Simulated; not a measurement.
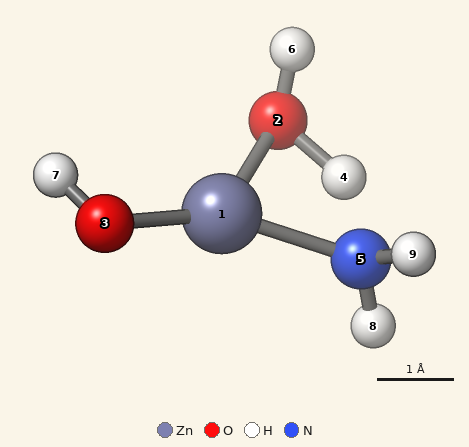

**Figure 1.** The starting structure (ball-and-stick view, seen at a tilt; atoms are numbered from 1 in the order of the input). Sticks mark near contacts.

**Run report: ZnNH₅O₂, molecular dynamics (part 1 of 5)**

System: ZnNH₅O₂.
Method: RKS PBE0-D4/def2-SVP.

It belongs to a series of runs on one base structure; here: dynamics from the highest image of the converged band. Figures and captions count atoms from 1; the log counts them from 0 in places.

## The input
```yaml
crystal:
  periodic: [false, false, false]
  atoms:
    - { symbol: Zn, position_ang: [-0.433591, 0.100937, -0.631791] }
    - { symbol: O, position_ang: [1.47201, 0.290871, 0.039478] }
    - { symbol: O, position_ang: [-1.33077, 0.616511, -2.095287] }
    - { symbol: H, position_ang: [0.841115, -0.245212, 0.897504] }
    - { symbol: "N", position_ang: [-0.361648, -0.765223, 1.138222] }
    - { symbol: H, position_ang: [1.917312, 1.109054, 0.279552] }
    - { symbol: H, position_ang: [-0.757258, 1.044369, -2.738768] }
    - { symbol: H, position_ang: [-0.433102, -1.778684, 1.212465] }
    - { symbol: H, position_ang: [-0.913868, -0.372723, 1.898628] }
basis:
  gaussian: { orbitals: def2-SVP }
hamiltonian:
  xc: pbe0
  dispersion: d4
md:
  timestep: 0.5
  n_steps: 200
  ensemble: nve
  temperature: 100.0
  initial_velocities: maxwell_boltzmann
  seed: 9500
```

Run as:
```bash
dft run input.yaml --threads 2 --pin off --max-ram 3072MiB --backend cpu --events-out ev --progress --plain --runs-dir out
```

## The program's output
```
Engine: dft, x86_64-unknown-linux-gnu
Functional definition: PBE0
  parameter a = 0.25
  parameter kappa = 0.804
  parameter beta = 0.06672455060314922
  exchange = (1 - a)*pbe_x(kappa = kappa, mu = beta*pi^2/3) + a*exact_x
  correlation = pbe_c(beta = beta)
1034 factors; integrals over basis functions are off by at most 3.1e-4 eV
mean field evaluation 1: about -54048.9320 eV, gradient 8.5e1 eV
mean field evaluation 2: about -54026.7370 eV, gradient 1.4e2 eV
mean field evaluation 4: about -54061.6602 eV, gradient 6.8e0 eV
mean field evaluation 8: about -54061.8364 eV, gradient 6.0e-1 eV
mean field evaluation 16: about -54061.8369 eV, gradient 2.6e-5 eV
mean field -54061.83687967 eV, -1986.7358608987 hartree, gradient 2.6e-5 eV, S^2 0.000000; 0 other end points of the search recorded, 0 dependent functions left out
the calculation of the forces begins
reference -54061.83691424 eV, -1986.7358621691 hartree; 29, 29 occupied and 69, 69 virtual orbitals, 1034 factors
md step     0: t =     0.00 fs  T =   100.0 K  F+E_penalty+E_count = -54061.94365849 eV  E_kin = 0.090482 eV  conserved = -54061.85317649 eV  (27 SCF iters)
these checks for a lower state are left out or cut short: starts, cluster_reference, orbital_swaps, neighbouring_geometries, increment
1034 factors; integrals over basis functions are off by at most 3.1e-4 eV
mean field -54061.83563472 eV, -1986.7358151475 hartree, gradient 8.6e-6 eV, S^2 0.000000; 0 other end points of the search recorded, 0 dependent functions left out
the calculation of the forces begins
reference -54061.83566928 eV, -1986.7358164179 hartree; 29, 29 occupied and 69, 69 virtual orbitals, 1034 factors
md step     1: t =     0.50 fs  T =    98.6 K  F+E_penalty+E_count = -54061.94241875 eV  E_kin = 0.089255 eV  conserved = -54061.85316346 eV  (25 SCF iters)
[... from here on the SCF iterations and repeated set-up lines of each step are left out, up to the last step ...]
md step     2: t =     1.00 fs  T =    94.8 K  F+E_penalty+E_count = -54061.93889866 eV  E_kin = 0.085774 eV  conserved = -54061.85312495 eV  (25 SCF iters)
md step     3: t =     1.50 fs  T =    89.1 K  F+E_penalty+E_count = -54061.93370809 eV  E_kin = 0.080634 eV  conserved = -54061.85307418 eV  (25 SCF iters)
md step     4: t =     2.00 fs  T =    82.5 K  F+E_penalty+E_count = -54061.92764879 eV  E_kin = 0.074622 eV  conserved = -54061.85302714 eV  (24 SCF iters)
md step     5: t =     2.50 fs  T =    75.7 K  F+E_penalty+E_count = -54061.92146833 eV  E_kin = 0.068474 eV  conserved = -54061.85299457 eV  (24 SCF iters)
md step     6: t =     3.00 fs  T =    69.3 K  F+E_penalty+E_count = -54061.91569321 eV  E_kin = 0.062716 eV  conserved = -54061.85297740 eV  (24 SCF iters)
md step     7: t =     3.50 fs  T =    63.7 K  F+E_penalty+E_count = -54061.91061162 eV  E_kin = 0.057643 eV  conserved = -54061.85296822 eV  (24 SCF iters)
md step     8: t =     4.00 fs  T =    59.0 K  F+E_penalty+E_count = -54061.90638521 eV  E_kin = 0.053428 eV  conserved = -54061.85295724 eV  (25 SCF iters)
md step     9: t =     4.50 fs  T =    55.5 K  F+E_penalty+E_count = -54061.90319706 eV  E_kin = 0.050258 eV  conserved = -54061.85293937 eV  (25 SCF iters)
md step    10: t =     5.00 fs  T =    53.5 K  F+E_penalty+E_count = -54061.90133208 eV  E_kin = 0.048415 eV  conserved = -54061.85291705 eV  (25 SCF iters)
md step    11: t =     5.50 fs  T =    53.3 K  F+E_penalty+E_count = -54061.90113962 eV  E_kin = 0.048240 eV  conserved = -54061.85289920 eV  (25 SCF iters)
md step    12: t =     6.00 fs  T =    55.3 K  F+E_penalty+E_count = -54061.90289634 eV  E_kin = 0.050000 eV  conserved = -54061.85289663 eV  (24 SCF iters)
md step    13: t =     6.50 fs  T =    59.4 K  F+E_penalty+E_count = -54061.90663878 eV  E_kin = 0.053722 eV  conserved = -54061.85291691 eV  (25 SCF iters)
md step    14: t =     7.00 fs  T =    65.3 K  F+E_penalty+E_count = -54061.91204606 eV  E_kin = 0.059085 eV  conserved = -54061.85296065 eV  (24 SCF iters)
md step    15: t =     7.50 fs  T =    72.3 K  F+E_penalty+E_count = -54061.91843188 eV  E_kin = 0.065411 eV  conserved = -54061.85302044 eV  (25 SCF iters)
md step    16: t =     8.00 fs  T =    79.3 K  F+E_penalty+E_count = -54061.92486300 eV  E_kin = 0.071780 eV  conserved = -54061.85308266 eV  (25 SCF iters)
md step    17: t =     8.50 fs  T =    85.4 K  F+E_penalty+E_count = -54061.93037327 eV  E_kin = 0.077241 eV  conserved = -54061.85313215 eV  (31 SCF iters)
md step    18: t =     9.00 fs  T =    89.6 K  F+E_penalty+E_count = -54061.93420094 eV  E_kin = 0.081043 eV  conserved = -54061.85315776 eV  (32 SCF iters)
md step    19: t =     9.50 fs  T =    91.5 K  F+E_penalty+E_count = -54061.93596079 eV  E_kin = 0.082804 eV  conserved = -54061.85315695 eV  (32 SCF iters)
md step    20: t =    10.00 fs  T =    91.2 K  F+E_penalty+E_count = -54061.93568320 eV  E_kin = 0.082547 eV  conserved = -54061.85313615 eV  (29 SCF iters)
md step    21: t =    10.50 fs  T =    89.1 K  F+E_penalty+E_count = -54061.93371328 eV  E_kin = 0.080606 eV  conserved = -54061.85310686 eV  (31 SCF iters)
md step    22: t =    11.00 fs  T =    85.6 K  F+E_penalty+E_count = -54061.93053230 eV  E_kin = 0.077453 eV  conserved = -54061.85307892 eV  (31 SCF iters)
md step    23: t =    11.50 fs  T =    81.3 K  F+E_penalty+E_count = -54061.92660249 eV  E_kin = 0.073546 eV  conserved = -54061.85305644 eV  (32 SCF iters)
md step    24: t =    12.00 fs  T =    76.6 K  F+E_penalty+E_count = -54061.92230696 eV  E_kin = 0.069271 eV  conserved = -54061.85303565 eV  (25 SCF iters)
md step    25: t =    12.50 fs  T =    71.8 K  F+E_penalty+E_count = -54061.91799492 eV  E_kin = 0.064984 eV  conserved = -54061.85301130 eV  (25 SCF iters)
md step    26: t =    13.00 fs  T =    67.5 K  F+E_penalty+E_count = -54061.91406189 eV  E_kin = 0.061081 eV  conserved = -54061.85298108 eV  (25 SCF iters)
md step    27: t =    13.50 fs  T =    64.1 K  F+E_penalty+E_count = -54061.91098772 eV  E_kin = 0.058039 eV  conserved = -54061.85294823 eV  (24 SCF iters)
md step    28: t =    14.00 fs  T =    62.3 K  F+E_penalty+E_count = -54061.90928608 eV  E_kin = 0.056365 eV  conserved = -54061.85292125 eV  (24 SCF iters)
md step    29: t =    14.50 fs  T =    62.4 K  F+E_penalty+E_count = -54061.90937540 eV  E_kin = 0.056465 eV  conserved = -54061.85291001 eV  (24 SCF iters)
md step    30: t =    15.00 fs  T =    64.7 K  F+E_penalty+E_count = -54061.91142740 eV  E_kin = 0.058506 eV  conserved = -54061.85292100 eV  (24 SCF iters)
md step    31: t =    15.50 fs  T =    68.9 K  F+E_penalty+E_count = -54061.91526364 eV  E_kin = 0.062309 eV  conserved = -54061.85295469 eV  (24 SCF iters)
md step    32: t =    16.00 fs  T =    74.4 K  F+E_penalty+E_count = -54061.92035043 eV  E_kin = 0.067346 eV  conserved = -54061.85300400 eV  (24 SCF iters)
md step    33: t =    16.50 fs  T =    80.5 K  F+E_penalty+E_count = -54061.92591052 eV  E_kin = 0.072854 eV  conserved = -54061.85305620 eV  (24 SCF iters)
md step    34: t =    17.00 fs  T =    86.2 K  F+E_penalty+E_count = -54061.93112283 eV  E_kin = 0.078026 eV  conserved = -54061.85309697 eV  (24 SCF iters)
md step    35: t =    17.50 fs  T =    90.9 K  F+E_penalty+E_count = -54061.93534524 eV  E_kin = 0.082229 eV  conserved = -54061.85311592 eV  (24 SCF iters)
md step    36: t =    18.00 fs  T =    94.1 K  F+E_penalty+E_count = -54061.93827659 eV  E_kin = 0.085166 eV  conserved = -54061.85311070 eV  (23 SCF iters)
md step    37: t =    18.50 fs  T =    96.0 K  F+E_penalty+E_count = -54061.93999315 eV  E_kin = 0.086905 eV  conserved = -54061.85308781 eV  (23 SCF iters)
md step    38: t =    19.00 fs  T =    97.0 K  F+E_penalty+E_count = -54061.94084871 eV  E_kin = 0.087790 eV  conserved = -54061.85305900 eV  (23 SCF iters)
md step    39: t =    19.50 fs  T =    97.5 K  F+E_penalty+E_count = -54061.94129334 eV  E_kin = 0.088258 eV  conserved = -54061.85303522 eV  (24 SCF iters)
md step    40: t =    20.00 fs  T =    98.0 K  F+E_penalty+E_count = -54061.94170342 eV  E_kin = 0.088682 eV  conserved = -54061.85302191 eV  (24 SCF iters)
md step    41: t =    20.50 fs  T =    98.7 K  F+E_penalty+E_count = -54061.94229617 eV  E_kin = 0.089278 eV  conserved = -54061.85301803 eV  (24 SCF iters)
md step    42: t =    21.00 fs  T =    99.6 K  F+E_penalty+E_count = -54061.94314209 eV  E_kin = 0.090123 eV  conserved = -54061.85301934 eV  (25 SCF iters)
md step    43: t =    21.50 fs  T =   100.8 K  F+E_penalty+E_count = -54061.94422909 eV  E_kin = 0.091207 eV  conserved = -54061.85302248 eV  (25 SCF iters)
md step    44: t =    22.00 fs  T =   102.2 K  F+E_penalty+E_count = -54061.94551514 eV  E_kin = 0.092488 eV  conserved = -54061.85302734 eV  (27 SCF iters)
md step    45: t =    22.50 fs  T =   103.8 K  F+E_penalty+E_count = -54061.94693219 eV  E_kin = 0.093895 eV  conserved = -54061.85303693 eV  (25 SCF iters)
md step    46: t =    23.00 fs  T =   105.3 K  F+E_penalty+E_count = -54061.94834647 eV  E_kin = 0.095292 eV  conserved = -54061.85305410 eV  (25 SCF iters)
md step    47: t =    23.50 fs  T =   106.6 K  F+E_penalty+E_count = -54061.94951828 eV  E_kin = 0.096440 eV  conserved = -54061.85307820 eV  (25 SCF iters)
md step    48: t =    24.00 fs  T =   107.2 K  F+E_penalty+E_count = -54061.95011432 eV  E_kin = 0.097011 eV  conserved = -54061.85310304 eV  (32 SCF iters)
md step    49: t =    24.50 fs  T =   106.9 K  F+E_penalty+E_count = -54061.94980717 eV  E_kin = 0.096691 eV  conserved = -54061.85311653 eV  (32 SCF iters)
md step    50: t =    25.00 fs  T =   105.4 K  F+E_penalty+E_count = -54061.94845652 eV  E_kin = 0.095351 eV  conserved = -54061.85310552 eV  (32 SCF iters)
md step    51: t =    25.50 fs  T =   103.0 K  F+E_penalty+E_count = -54061.94630200 eV  E_kin = 0.093239 eV  conserved = -54061.85306336 eV  (25 SCF iters)
md step    52: t =    26.00 fs  T =   100.6 K  F+E_penalty+E_count = -54061.94405184 eV  E_kin = 0.091054 eV  conserved = -54061.85299737 eV  (26 SCF iters)
md step    53: t =    26.50 fs  T =    99.3 K  F+E_penalty+E_count = -54061.94275857 eV  E_kin = 0.089828 eV  conserved = -54061.85293063 eV  (25 SCF iters)
md step    54: t =    27.00 fs  T =   100.1 K  F+E_penalty+E_count = -54061.94346355 eV  E_kin = 0.090570 eV  conserved = -54061.85289321 eV  (25 SCF iters)
md step    55: t =    27.50 fs  T =   103.7 K  F+E_penalty+E_count = -54061.94674129 eV  E_kin = 0.093835 eV  conserved = -54061.85290666 eV  (25 SCF iters)
md step    56: t =    28.00 fs  T =   109.9 K  F+E_penalty+E_count = -54061.95237567 eV  E_kin = 0.099405 eV  conserved = -54061.85297105 eV  (24 SCF iters)
md step    57: t =    28.50 fs  T =   117.5 K  F+E_penalty+E_count = -54061.95935984 eV  E_kin = 0.106296 eV  conserved = -54061.85306396 eV  (24 SCF iters)
md step    58: t =    29.00 fs  T =   125.0 K  F+E_penalty+E_count = -54061.96623366 eV  E_kin = 0.113081 eV  conserved = -54061.85315265 eV  (24 SCF iters)
md step    59: t =    29.50 fs  T =   130.8 K  F+E_penalty+E_count = -54061.97158257 eV  E_kin = 0.118373 eV  conserved = -54061.85321005 eV  (23 SCF iters)
md step    60: t =    30.00 fs  T =   134.0 K  F+E_penalty+E_count = -54061.97445932 eV  E_kin = 0.121234 eV  conserved = -54061.85322488 eV  (25 SCF iters)
md step    61: t =    30.50 fs  T =   134.1 K  F+E_penalty+E_count = -54061.97457338 eV  E_kin = 0.121372 eV  conserved = -54061.85320128 eV  (24 SCF iters)
md step    62: t =    31.00 fs  T =   131.6 K  F+E_penalty+E_count = -54061.97223982 eV  E_kin = 0.119087 eV  conserved = -54061.85315322 eV  (23 SCF iters)
md step    63: t =    31.50 fs  T =   127.2 K  F+E_penalty+E_count = -54061.96817570 eV  E_kin = 0.115080 eV  conserved = -54061.85309600 eV  (23 SCF iters)
md step    64: t =    32.00 fs  T =   121.8 K  F+E_penalty+E_count = -54061.96326146 eV  E_kin = 0.110220 eV  conserved = -54061.85304190 eV  (24 SCF iters)
md step    65: t =    32.50 fs  T =   116.4 K  F+E_penalty+E_count = -54061.95834571 eV  E_kin = 0.105348 eV  conserved = -54061.85299770 eV  (24 SCF iters)
md step    66: t =    33.00 fs  T =   111.8 K  F+E_penalty+E_count = -54061.95412957 eV  E_kin = 0.101164 eV  conserved = -54061.85296576 eV  (28 SCF iters)
md step    67: t =    33.50 fs  T =   108.5 K  F+E_penalty+E_count = -54061.95112375 eV  E_kin = 0.098178 eV  conserved = -54061.85294585 eV  (25 SCF iters)
md step    68: t =    34.00 fs  T =   106.9 K  F+E_penalty+E_count = -54061.94964808 eV  E_kin = 0.096710 eV  conserved = -54061.85293795 eV  (25 SCF iters)
md step    69: t =    34.50 fs  T =   107.1 K  F+E_penalty+E_count = -54061.94983057 eV  E_kin = 0.096886 eV  conserved = -54061.85294442 eV  (25 SCF iters)
md step    70: t =    35.00 fs  T =   109.0 K  F+E_penalty+E_count = -54061.95157123 eV  E_kin = 0.098601 eV  conserved = -54061.85297036 eV  (25 SCF iters)
md step    71: t =    35.50 fs  T =   112.1 K  F+E_penalty+E_count = -54061.95447063 eV  E_kin = 0.101450 eV  conserved = -54061.85302027 eV  (25 SCF iters)
md step    72: t =    36.00 fs  T =   115.7 K  F+E_penalty+E_count = -54061.95777810 eV  E_kin = 0.104688 eV  conserved = -54061.85309052 eV  (32 SCF iters)
md step    73: t =    36.50 fs  T =   118.6 K  F+E_penalty+E_count = -54061.96046157 eV  E_kin = 0.107297 eV  conserved = -54061.85316425 eV  (31 SCF iters)
md step    74: t =    37.00 fs  T =   119.7 K  F+E_penalty+E_count = -54061.96147701 eV  E_kin = 0.108265 eV  conserved = -54061.85321221 eV  (32 SCF iters)
md step    75: t =    37.50 fs  T =   118.3 K  F+E_penalty+E_count = -54061.96021393 eV  E_kin = 0.107010 eV  conserved = -54061.85320408 eV  (31 SCF iters)
md step    76: t =    38.00 fs  T =   114.7 K  F+E_penalty+E_count = -54061.95693560 eV  E_kin = 0.103808 eV  conserved = -54061.85312802 eV  (32 SCF iters)
md step    77: t =    38.50 fs  T =   110.4 K  F+E_penalty+E_count = -54061.95292357 eV  E_kin = 0.099917 eV  conserved = -54061.85300699 eV  (25 SCF iters)
md step    78: t =    39.00 fs  T =   107.4 K  F+E_penalty+E_count = -54061.95009769 eV  E_kin = 0.097201 eV  conserved = -54061.85289698 eV  (24 SCF iters)
md step    79: t =    39.50 fs  T =   107.5 K  F+E_penalty+E_count = -54061.95016048 eV  E_kin = 0.097301 eV  conserved = -54061.85285947 eV  (25 SCF iters)
md step    80: t =    40.00 fs  T =   111.4 K  F+E_penalty+E_count = -54061.95367893 eV  E_kin = 0.100756 eV  conserved = -54061.85292305 eV  (24 SCF iters)
md step    81: t =    40.50 fs  T =   117.8 K  F+E_penalty+E_count = -54061.95966327 eV  E_kin = 0.106600 eV  conserved = -54061.85306364 eV  (24 SCF iters)
md step    82: t =    41.00 fs  T =   124.6 K  F+E_penalty+E_count = -54061.96593344 eV  E_kin = 0.112714 eV  conserved = -54061.85321896 eV  (24 SCF iters)
md step    83: t =    41.50 fs  T =   129.0 K  F+E_penalty+E_count = -54061.97006136 eV  E_kin = 0.116737 eV  conserved = -54061.85332485 eV  (25 SCF iters)
md step    84: t =    42.00 fs  T =   129.3 K  F+E_penalty+E_count = -54061.97035630 eV  E_kin = 0.117010 eV  conserved = -54061.85334585 eV  (32 SCF iters)
md step    85: t =    42.50 fs  T =   125.1 K  F+E_penalty+E_count = -54061.96643610 eV  E_kin = 0.113154 eV  conserved = -54061.85328246 eV  (32 SCF iters)
md step    86: t =    43.00 fs  T =   117.2 K  F+E_penalty+E_count = -54061.95924382 eV  E_kin = 0.106081 eV  conserved = -54061.85316252 eV  (24 SCF iters)
md step    87: t =    43.50 fs  T =   107.9 K  F+E_penalty+E_count = -54061.95062923 eV  E_kin = 0.097603 eV  conserved = -54061.85302648 eV  (27 SCF iters)
md step    88: t =    44.00 fs  T =    99.2 K  F+E_penalty+E_count = -54061.94271708 eV  E_kin = 0.089803 eV  conserved = -54061.85291428 eV  (24 SCF iters)
md step    89: t =    44.50 fs  T =    93.3 K  F+E_penalty+E_count = -54061.93727228 eV  E_kin = 0.084417 eV  conserved = -54061.85285560 eV  (24 SCF iters)
md step    90: t =    45.00 fs  T =    91.0 K  F+E_penalty+E_count = -54061.93522322 eV  E_kin = 0.082359 eV  conserved = -54061.85286390 eV  (25 SCF iters)
md step    91: t =    45.50 fs  T =    92.3 K  F+E_penalty+E_count = -54061.93644444 eV  E_kin = 0.083510 eV  conserved = -54061.85293478 eV  (25 SCF iters)
md step    92: t =    46.00 fs  T =    95.9 K  F+E_penalty+E_count = -54061.93982804 eV  E_kin = 0.086780 eV  conserved = -54061.85304854 eV  (26 SCF iters)
md step    93: t =    46.50 fs  T =    99.9 K  F+E_penalty+E_count = -54061.94360694 eV  E_kin = 0.090433 eV  conserved = -54061.85317405 eV  (26 SCF iters)
md step    94: t =    47.00 fs  T =   102.3 K  F+E_penalty+E_count = -54061.94586116 eV  E_kin = 0.092588 eV  conserved = -54061.85327328 eV  (25 SCF iters)
md step    95: t =    47.50 fs  T =   101.5 K  F+E_penalty+E_count = -54061.94512683 eV  E_kin = 0.091819 eV  conserved = -54061.85330768 eV  (32 SCF iters)
md step    96: t =    48.00 fs  T =    97.0 K  F+E_penalty+E_count = -54061.94098966 eV  E_kin = 0.087738 eV  conserved = -54061.85325146 eV  (32 SCF iters)
md step    97: t =    48.50 fs  T =    89.9 K  F+E_penalty+E_count = -54061.93444651 eV  E_kin = 0.081334 eV  conserved = -54061.85311240 eV  (25 SCF iters)
md step    98: t =    49.00 fs  T =    82.7 K  F+E_penalty+E_count = -54061.92773582 eV  E_kin = 0.074791 eV  conserved = -54061.85294505 eV  (25 SCF iters)
md step    99: t =    49.50 fs  T =    78.1 K  F+E_penalty+E_count = -54061.92346987 eV  E_kin = 0.070635 eV  conserved = -54061.85283469 eV  (25 SCF iters)
md step   100: t =    50.00 fs  T =    77.9 K  F+E_penalty+E_count = -54061.92334106 eV  E_kin = 0.070494 eV  conserved = -54061.85284744 eV  (25 SCF iters)
md step   101: t =    50.50 fs  T =    82.0 K  F+E_penalty+E_count = -54061.92714499 eV  E_kin = 0.074164 eV  conserved = -54061.85298074 eV  (24 SCF iters)
md step   102: t =    51.00 fs  T =    88.0 K  F+E_penalty+E_count = -54061.93282737 eV  E_kin = 0.079665 eV  conserved = -54061.85316204 eV  (24 SCF iters)
md step   103: t =    51.50 fs  T =    93.1 K  F+E_penalty+E_count = -54061.93756741 eV  E_kin = 0.084268 eV  conserved = -54061.85329973 eV  (23 SCF iters)
md step   104: t =    52.00 fs  T =    94.9 K  F+E_penalty+E_count = -54061.93916348 eV  E_kin = 0.085824 eV  conserved = -54061.85333951 eV  (32 SCF iters)
md step   105: t =    52.50 fs  T =    92.4 K  F+E_penalty+E_count = -54061.93688505 eV  E_kin = 0.083601 eV  conserved = -54061.85328415 eV  (32 SCF iters)
md step   106: t =    53.00 fs  T =    86.5 K  F+E_penalty+E_count = -54061.93147540 eV  E_kin = 0.078301 eV  conserved = -54061.85317451 eV  (25 SCF iters)
md step   107: t =    53.50 fs  T =    79.0 K  F+E_penalty+E_count = -54061.92456334 eV  E_kin = 0.071506 eV  conserved = -54061.85305708 eV  (23 SCF iters)
md step   108: t =    54.00 fs  T =    71.8 K  F+E_penalty+E_count = -54061.91795096 eV  E_kin = 0.064987 eV  conserved = -54061.85296398 eV  (28 SCF iters)
md step   109: t =    54.50 fs  T =    66.5 K  F+E_penalty+E_count = -54061.91309651 eV  E_kin = 0.060187 eV  conserved = -54061.85290939 eV  (25 SCF iters)
md step   110: t =    55.00 fs  T =    64.1 K  F+E_penalty+E_count = -54061.91086492 eV  E_kin = 0.057968 eV  conserved = -54061.85289664 eV  (25 SCF iters)
md step   111: t =    55.50 fs  T =    64.7 K  F+E_penalty+E_count = -54061.91145582 eV  E_kin = 0.058530 eV  conserved = -54061.85292564 eV  (25 SCF iters)
md step   112: t =    56.00 fs  T =    67.9 K  F+E_penalty+E_count = -54061.91440283 eV  E_kin = 0.061408 eV  conserved = -54061.85299450 eV  (25 SCF iters)
```

The PBE0-D4/def2-SVP dynamics run behind this (9 atoms in its input) took 8.9 min on 2 threads of Intel Xeon at 2.7 GHz, with a peak memory of 0.23 GiB. The host was shared with other jobs. The program was a development build.
